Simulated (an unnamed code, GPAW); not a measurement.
# Mg/Hf(0001): converging a work function, part 2 of 3

How do cutoff, mesh, smearing and the dipole layer change the work function of Mg/Hf(0001)?

GPAW 26.7.0 and the unnamed code; unnamed-code plane waves; slab in vacuum with a dipole correction, relaxation (the session's first sound run).

So far: Starting point; Relaxing the atoms.

## Step 2: Relaxing the atoms (continued)

The electrostatic potential energy of an electron (with the applied field's), less the Fermi level, planar mean oscillates, so the rows of the table below give means over windows of 2.67 Å about each position, cut where the curve ends. Its maxima inside the range that stand out by 2 % of the span (Å: eV): 10.2: -0.420, 12.9: -0.216, 15.4: -1.09, 18.1: 0.898. Its minima: 8.9: -13.7, 11.6: -13.6, 14.1: -13.5, 16.6: -13.5, 19.3: -11.6.

Electrostatic potential energy of an electron (with the applied field's), less the Fermi level, planar mean against z; means over each step:

| z (Å) | electrostatic potential energy of an electron (with the applied field's), less the Fermi level, planar mean (eV) |
| --- | --- |
| 1.33 | 4.35 |
| 4.00 | 4.37 |
| 6.67 | 3.20 |
| 9.34 | -7.20 |
| 12.02 | -6.96 |
| 14.68 | -7.48 |
| 17.36 | -6.04 |
| 20.02 | -2.79 |
| 22.70 | 4.03 |
| 25.37 | 4.10 |
| 28.04 | 4.12 |

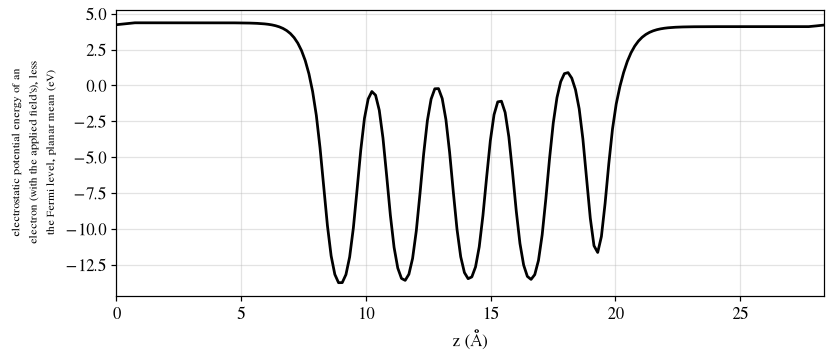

Electrostatic potential energy of an electron (with the applied field's), less the Fermi level, planar mean, plotted against z.

The valence density, planar mean oscillates, so the rows of the table below give means over windows of 2.52 Å about each position, cut where the curve ends. Its maxima inside the range that stand out by 2 % of the span (Å: e/Å³): 9.1: 3.04, 11.6: 3.05, 14.1: 3.05, 16.6: 3.07, 19.3: 1.50. Its minima: 10.2: 0.193, 12.9: 0.176, 15.4: 0.209, 18.3: 0.112.

Valence density, planar mean against z; means over each step:

| z (Å) | valence density, planar mean (e/Å³) |
| --- | --- |
| 3.78 | 5.0e-5 |
| 6.30 | 0.0116 |
| 8.82 | 1.14 |
| 11.34 | 1.16 |
| 13.86 | 1.16 |
| 16.38 | 1.16 |
| 18.90 | 0.453 |
| 21.42 | 0.0171 |
| 23.94 | 1.2e-4 |

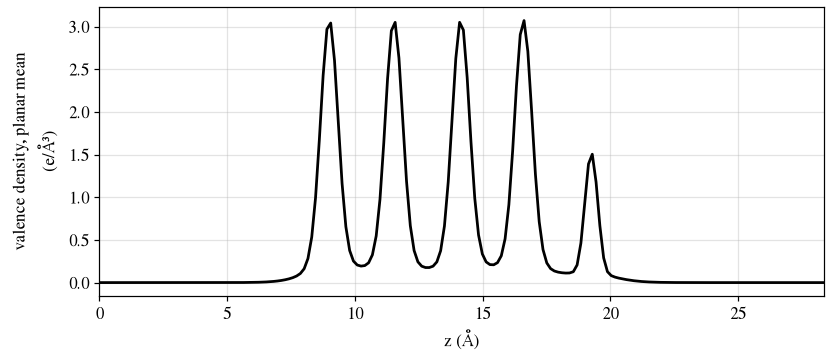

Valence density, planar mean against z.

The relaxation lowered the energy of the cell by 0.124 eV.

## Step 3: The slab's potential

The work function is the vacuum plateau of the electrostatic potential less the Fermi level; a dipole layer lets the two faces have plateaus of their own.

This step: GPAW, PAW setups; slab in vacuum (GPAW 26.7.0).

The input, run.py:

```python
import json
import numpy as np
from ase import Atoms
from gpaw import GPAW, PW

slab = Atoms(
    ['Hf', 'Hf', 'Hf', 'Hf', 'Mg'],
    positions=[
        [3.20000, 1.84752, 9.00000],
        [-0.00000, 0.00000, 11.53120],
        [3.20000, 1.84720, 14.15064],
        [-0.00000, 0.00019, 16.59711],
        [1.60000, 0.92464, 19.25931]],
    cell=[[3.2, 0.0, 0.0], [1.6, 2.77128, 0.0], [0.0, 0.0, 28.50034]],
    pbc=[True, True, False])

slab.calc = GPAW(mode=PW(400), xc='PBE', kpts={'size': (11, 11, 1), 'gamma': True},
                 occupations={'name': 'fermi-dirac', 'width': 0.1}, nbands='140%',
                 convergence={'density': 1e-05}, maxiter=200,
                 poissonsolver={'dipolelayer': 'xy'},
                 symmetry={'tolerance': 1e-3}, txt='slab.txt')
result = {}
energy = slab.get_potential_energy()
fermi = slab.calc.get_fermi_level()
v = slab.calc.get_electrostatic_potential().mean((0, 1)) - fermi
n = slab.calc.get_pseudo_density().mean((0, 1))
L = slab.cell[2, 2]
z = np.arange(len(v)) * L / len(v)
low, high = slab.positions[:, 2].min(), slab.positions[:, 2].max()
below, above = np.interp([low - 6.8, high + 6.8], z, v)
slopes = [np.interp(x, z, np.gradient(v, z)) for x in (low - 6.8, high + 6.8)]
eps = np.array([[slab.calc.get_eigenvalues(k, s) for k in range(len(slab.calc.get_ibz_k_points()))]
                for s in range(slab.calc.get_number_of_spins())]) - fermi
top, bottom = eps[eps < 0].max(), eps[eps > 0].min()
dipole = slab.get_dipole_moment()[2]
print(f'energy {energy:.4f} eV, Fermi level {fermi:.4f} eV, dipole {dipole:.5f} e A')
print(f'potential 6.8 A off the faces, from the Fermi level: lower {below:.4f} eV, upper {above:.4f} eV')
print(f'slope of the potential there: lower {slopes[0]:.5f}, upper {slopes[1]:.5f} eV/A')
print(f'nearest levels on the mesh: {top:.4f} and {bottom:.4f} eV')
print('magnetic moment', round(slab.get_magnetic_moment(), 3))
result.update(energy=energy, fermi=fermi, dipole=dipole, below=below, above=above, slopes=slopes, edges=[top, bottom],
              z=z.tolist(), v=v.tolist(), n=n.tolist(), positions=slab.positions.tolist(),
              forces=slab.get_forces(apply_constraint=False).tolist(), moments=slab.get_magnetic_moments().tolist())
json.dump(result, open('result.json', 'w'))
```

The run is started by

```bash
> OMP_NUM_THREADS=1 OPENBLAS_NUM_THREADS=2 python run.py
```

Numbers of over 12 decimals in the logs are rounded to 6 here.

The log of the run:

```text
energy -30.0685 eV, Fermi level 1.5557 eV, dipole 0.01280 e A
potential 6.8 A off the faces, from the Fermi level: lower 4.3758 eV, upper 4.1060 eV
slope of the potential there: lower -0.00000, upper 0.00000 eV/A
nearest levels on the mesh: -0.0087 and 0.0156 eV
magnetic moment 0.0
```

Numbers from this step:

| Property | Result |
| --- | --- |
| dipole along the normal | 0.01280 e·Å |
| levels nearest the Fermi level on the mesh | -0.008683, 0.01560 eV from the Fermi level |
| upper work function | 4.106 eV |
| lower work function | 4.376 eV |

The electrostatic potential energy of an electron (without an applied field's), less the Fermi level, planar mean oscillates, so the rows of the table below give means over windows of 2.64 Å about each position, cut where the curve ends. Its maxima inside the range that stand out by 2 % of the span (Å: eV): 10.2: -0.416, 12.9: -0.160, 15.4: -1.04, 18.1: 0.926. Its minima: 9.0: -22.8, 11.5: -22.6, 14.1: -22.6, 16.6: -22.5, 19.3: -9.79.

Electrostatic potential energy of an electron (without an applied field's), less the Fermi level, planar mean against z; means over each step:

| z (Å) | electrostatic potential energy of an electron (without an applied field's), less the Fermi level, planar mean (eV) |
| --- | --- |
| 1.32 | 4.37 |
| 3.96 | 4.37 |
| 6.60 | 3.40 |
| 9.24 | -9.62 |
| 11.88 | -9.40 |
| 14.52 | -9.71 |
| 17.16 | -8.83 |
| 19.80 | -2.73 |
| 22.44 | 3.98 |
| 25.08 | 4.11 |
| 27.72 | 4.11 |

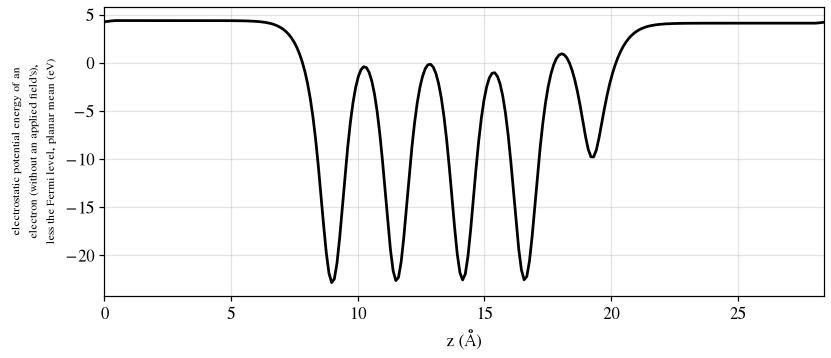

Electrostatic potential energy of an electron (without an applied field's), less the Fermi level, planar mean, plotted against z.

The pseudo valence density, planar mean oscillates, so the rows of the table below give means over windows of 2.53 Å about each position, cut where the curve ends. Its maxima inside the range that stand out by 2 % of the span (Å: e/Å³): 9.1: 1.15, 11.6: 1.15, 14.1: 1.18, 16.7: 1.15, 19.2: 1.53. Its minima: 10.3: 0.195, 12.9: 0.175, 15.4: 0.206, 18.4: 0.112.

Pseudo valence density, planar mean against z; means over each step:

```csv
z (Å),"pseudo valence density, planar mean (e/Å³)"
3.79,5.3e-5
6.33,0.0124
8.86,0.511
11.39,0.533
13.92,0.532
16.45,0.533
18.98,0.449
21.51,0.0151
24.04,9.6e-5
```

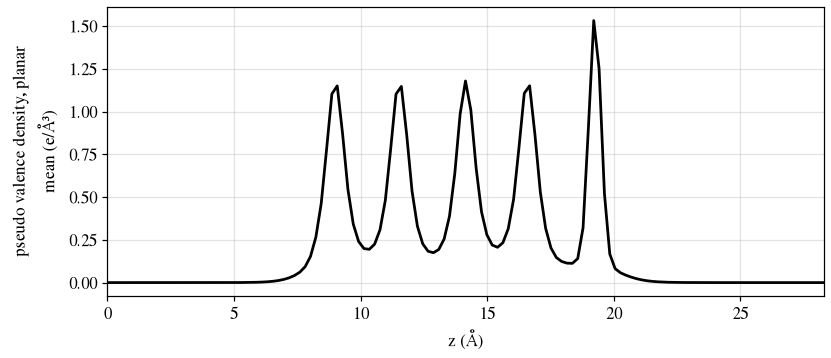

Pseudo valence density, planar mean, plotted against z.

Force by atom:

| atom | x (eV/Å) | y (eV/Å) | z (eV/Å) | size |
| --- | --- | --- | --- | --- |
| Hf1 | 0.000 | 0.000 | 0.645 | 0.645 |
| Hf2 | 0.000 | 0.000 | -0.657 | 0.657 |
| Hf3 | 0.000 | 0.000 | -0.003 | 0.003 |
| Hf4 | 0.000 | 0.000 | 0.014 | 0.014 |
| Mg5 | 0.000 | 0.000 | 0.000 | 0.000 |

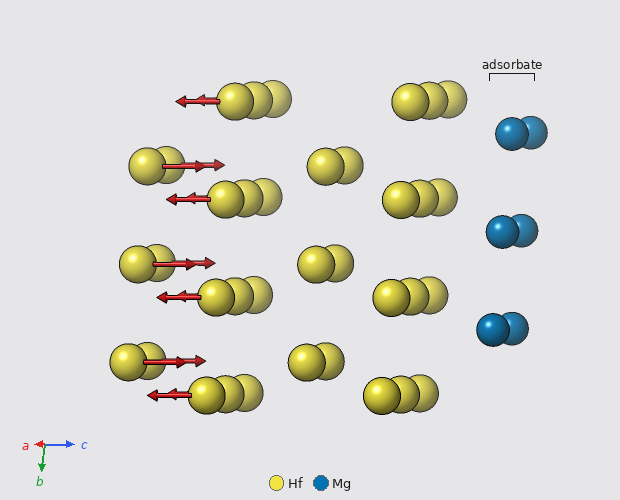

Force as arrows, the longest 0.657 eV/Å. 2×3×1 cells are drawn. Some periodic images of atoms are drawn too.

The potential is flat to 1.3e-6 eV/Å where it is read, so the vacuum is wide enough. The geometry is the other program's minimum; here the largest force on a free atom is 0.014 eV/Å.

## Step 4: Cutoff 200

The cutoff limits how sharply the smooth valence waves can vary, which tells mostly near the atoms.

run.py, as its differences from that of step 3:

```diff
@@ -16,3 +16,3 @@
 
-slab.calc = GPAW(mode=PW(400), xc='PBE', kpts={'size': (11, 11, 1), 'gamma': True},
+slab.calc = GPAW(mode=PW(200), xc='PBE', kpts={'size': (11, 11, 1), 'gamma': True},
                  occupations={'name': 'fermi-dirac', 'width': 0.1}, nbands='140%',
```

The log of the run:

```text
energy -27.6638 eV, Fermi level 1.5675 eV, dipole 0.01336 e A
potential 6.8 A off the faces, from the Fermi level: lower 4.3762 eV, upper 4.1090 eV
slope of the potential there: lower 0.00050, upper 0.00057 eV/A
nearest levels on the mesh: -0.0089 and 0.0137 eV
magnetic moment 0.0
```

The run finished. A setting was moved off its sound value on purpose, so it serves as a test and not as the result.

The fault put into the input: a cutoff under that of the base run: the energy of the cell lies 2.4 eV from the base value (ecut = 200).

The two runs compared:

| quantity | this run | sound run | difference |
| --- | --- | --- | --- |
| dipole along the normal (e·Å) | 0.013363 | 0.012800 | 5.6e-4 |
| upper work function (eV) | 4.1090 | 4.1060 | 0.00302 |
| lower work function (eV) | 4.3762 | 4.3758 | 4.5e-4 |

## Step 5: Cutoff 300

The cutoff limits how sharply the smooth valence waves can vary, which tells mostly near the atoms.

run.py, as its differences from that of step 4:

```diff
@@ -16,3 +16,3 @@
 
-slab.calc = GPAW(mode=PW(200), xc='PBE', kpts={'size': (11, 11, 1), 'gamma': True},
+slab.calc = GPAW(mode=PW(300), xc='PBE', kpts={'size': (11, 11, 1), 'gamma': True},
                  occupations={'name': 'fermi-dirac', 'width': 0.1}, nbands='140%',
```

The log of the run:

```text
energy -29.6636 eV, Fermi level 1.5579 eV, dipole 0.01303 e A
potential 6.8 A off the faces, from the Fermi level: lower 4.3776 eV, upper 4.1060 eV
slope of the potential there: lower 0.00014, upper 0.00023 eV/A
nearest levels on the mesh: -0.0089 and 0.0158 eV
magnetic moment 0.0
```

The run finished. A setting was moved off its sound value on purpose, so it serves as a test and not as the result.

The fault put into the input: a cutoff under that of the base run: the energy of the cell lies 0.40 eV from the base value (ecut = 300).

Side by side:

```csv
quantity,this run,sound run,difference
dipole along the normal (e·Å),0.013033,0.012800,2.3e-4
upper work function (eV),4.1060,4.1060,-1.2e-6
lower work function (eV),4.3776,4.3758,0.00179
```

## Step 6: Cutoff 700: ecut = 700

The cutoff limits how sharply the smooth valence waves can vary, which tells mostly near the atoms.

run.py, as its differences from that of step 5:

```diff
@@ -16,3 +16,3 @@
 
-slab.calc = GPAW(mode=PW(300), xc='PBE', kpts={'size': (11, 11, 1), 'gamma': True},
+slab.calc = GPAW(mode=PW(700), xc='PBE', kpts={'size': (11, 11, 1), 'gamma': True},
                  occupations={'name': 'fermi-dirac', 'width': 0.1}, nbands='140%',
```

The log of the run:

```text
energy -30.1329 eV, Fermi level 1.5552 eV, dipole 0.01276 e A
potential 6.8 A off the faces, from the Fermi level: lower 4.3758 eV, upper 4.1066 eV
slope of the potential there: lower 0.00001, upper -0.00003 eV/A
nearest levels on the mesh: -0.0087 and 0.0156 eV
magnetic moment 0.0
```

Numbers from this step:

| Item | Value |
| --- | --- |
| dipole along the normal | 0.01276 e·Å |
| levels nearest the Fermi level on the mesh | -0.008655, 0.01556 eV from the Fermi level |
| upper work function | 4.107 eV |

The electrostatic potential energy of an electron (without an applied field's), less the Fermi level, planar mean oscillates, so the rows of the table below give means over windows of 2.61 Å about each position, cut where the curve ends. Its maxima inside the range that stand out by 2 % of the span (Å: eV): 10.3: -0.402, 12.9: -0.149, 15.4: -1.02, 18.1: 0.924. Its minima: 9.0: -22.8, 11.6: -22.6, 14.2: -22.5, 16.6: -22.6, 19.3: -9.84.

The electrostatic potential energy of an electron (without an applied field's), less the Fermi level, planar mean by z; means over each step:

| z (Å) | electrostatic potential energy of an electron (without an applied field's), less the Fermi level, planar mean (eV) |
| --- | --- |
| 1.30 | 4.37 |
| 3.92 | 4.37 |
| 6.53 | 3.55 |
| 9.14 | -9.69 |
| 11.75 | -9.48 |
| 14.36 | -9.65 |
| 16.97 | -9.18 |
| 19.58 | -3.07 |
| 22.19 | 3.90 |
| 24.80 | 4.11 |
| 27.41 | 4.11 |

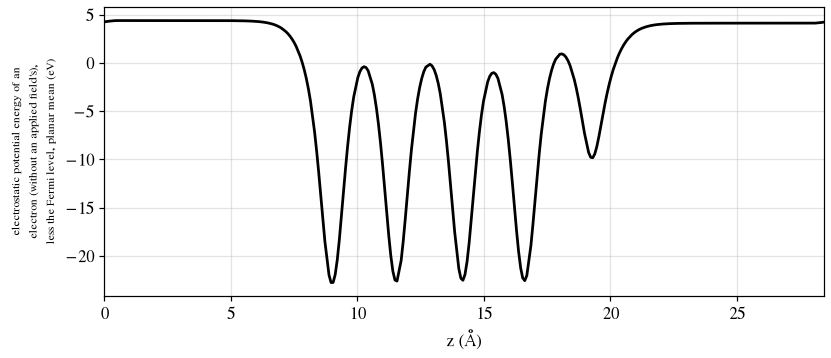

Electrostatic potential energy of an electron (without an applied field's), less the Fermi level, planar mean against z.

The pseudo valence density, planar mean oscillates, so the rows of the table below give means over windows of 2.61 Å about each position, cut where the curve ends. Its maxima inside the range that stand out by 2 % of the span (Å: e/Å³): 9.0: 1.17, 11.6: 1.17, 14.2: 1.18, 16.6: 1.18, 19.2: 1.54. Its minima: 10.3: 0.193, 12.9: 0.174, 15.3: 0.208, 18.2: 0.112.

The pseudo valence density, planar mean by z; means over each step:

```csv
z (Å),"pseudo valence density, planar mean (e/Å³)"
3.92,7.3e-5
6.53,0.0191
9.14,0.512
11.75,0.520
14.36,0.529
16.97,0.503
19.58,0.418
22.19,0.00482
24.80,1.9e-5
```

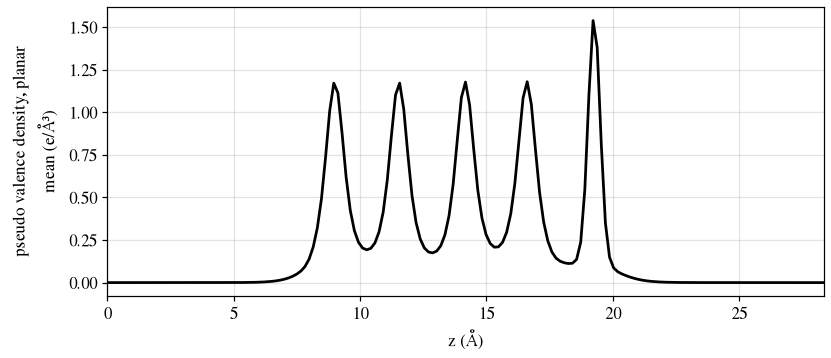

Pseudo valence density, planar mean, plotted against z.

Force by atom:

(Unchanged from step 3.)

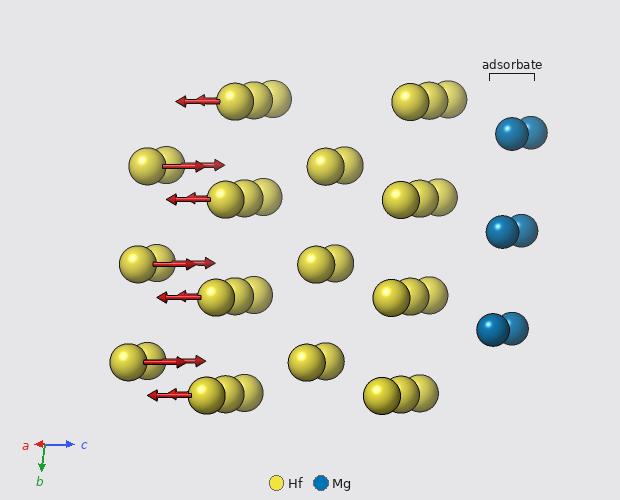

Force as arrows, the longest 0.657 eV/Å. 2×3×1 cells are drawn. Some periodic images of atoms are drawn too.

The upper face's work function is 4.107 eV, against 4.106 eV in the first plane-wave PBE run at this geometry.

## Step 7: K mesh 4×4

The mesh in the plane samples the bands: a metal's Fermi level needs it dense, and band edges must lie on it.

run.py, as its differences from that of step 6:

```diff
@@ -16,3 +16,3 @@
 
-slab.calc = GPAW(mode=PW(700), xc='PBE', kpts={'size': (11, 11, 1), 'gamma': True},
+slab.calc = GPAW(mode=PW(400), xc='PBE', kpts={'size': (4, 4, 1), 'gamma': True},
                  occupations={'name': 'fermi-dirac', 'width': 0.1}, nbands='140%',
```

The log of the run:

```text
energy -30.0509 eV, Fermi level 1.5825 eV, dipole 0.01452 e A
potential 6.8 A off the faces, from the Fermi level: lower 4.3196 eV, upper 4.0149 eV
slope of the potential there: lower 0.00000, upper 0.00000 eV/A
nearest levels on the mesh: -0.0341 and 0.0799 eV
magnetic moment 0.0
```

The run finished with changed settings (kpts = [4, 4]); it serves as a test.

The two runs compared:

```
                     quantity  this run  sound run  difference
dipole along the normal (e·Å)  0.014516   0.012800     0.00172
     upper work function (eV)    4.0149     4.1060     -0.0912
     lower work function (eV)    4.3196     4.3758     -0.0562
```

One result that differs is the upper work function, 4.01 eV against 4.11 eV.

## Step 8: K mesh 7×7

The mesh in the plane samples the bands: a metal's Fermi level needs it dense, and band edges must lie on it.

run.py, as its differences from that of step 7:

```diff
@@ -16,3 +16,3 @@
 
-slab.calc = GPAW(mode=PW(400), xc='PBE', kpts={'size': (4, 4, 1), 'gamma': True},
+slab.calc = GPAW(mode=PW(400), xc='PBE', kpts={'size': (7, 7, 1), 'gamma': True},
                  occupations={'name': 'fermi-dirac', 'width': 0.1}, nbands='140%',
```

The log of the run:

```text
energy -30.0414 eV, Fermi level 1.5409 eV, dipole 0.01363 e A
potential 6.8 A off the faces, from the Fermi level: lower 4.3953 eV, upper 4.1085 eV
slope of the potential there: lower 0.00000, upper 0.00000 eV/A
nearest levels on the mesh: -0.0353 and 0.0126 eV
magnetic moment 0.0
```

The run finished with changed settings (kpts = [7, 7]); it serves as a test.

The two runs compared:

| quantity | this run | sound run | difference |
| --- | --- | --- | --- |
| dipole along the normal (e·Å) | 0.013635 | 0.012800 | 8.3e-4 |
| upper work function (eV) | 4.1085 | 4.1060 | 0.00250 |
| lower work function (eV) | 4.3953 | 4.3758 | 0.0195 |

## Step 9: K mesh 16×16: kpts = [16, 16]

The mesh in the plane samples the bands: a metal's Fermi level needs it dense, and band edges must lie on it.

run.py, as its differences from that of step 8:

```diff
@@ -16,3 +16,3 @@
 
-slab.calc = GPAW(mode=PW(400), xc='PBE', kpts={'size': (7, 7, 1), 'gamma': True},
+slab.calc = GPAW(mode=PW(400), xc='PBE', kpts={'size': (16, 16, 1), 'gamma': True},
                  occupations={'name': 'fermi-dirac', 'width': 0.1}, nbands='140%',
```

The log of the run:

```text
energy -30.0701 eV, Fermi level 1.5561 eV, dipole 0.01300 e A
potential 6.8 A off the faces, from the Fermi level: lower 4.3783 eV, upper 4.1045 eV
slope of the potential there: lower 0.00000, upper 0.00000 eV/A
nearest levels on the mesh: -0.0251 and 0.0044 eV
magnetic moment 0.0
```

Numbers from this step:

* dipole along the normal: 0.01300 e·Å
* levels nearest the Fermi level on the mesh: -0.02512, 0.004412 eV from the Fermi level
* upper work function: 4.104 eV
* lower work function: 4.378 eV

The upper face's work function is 4.104 eV, against 4.106 eV in the first plane-wave PBE run at this geometry.

(Continued in part 3 of 3.)

[Logs are printed without paths, hosts, clocks, repeated set-up lines and the standing remarks that a program may print on its own settings, such as how far it seeks lower states.]

[Hosts, paths, dates, database ids (printed as entryN), source tags and the programs' standing remarks are cut or masked in the printed files.]
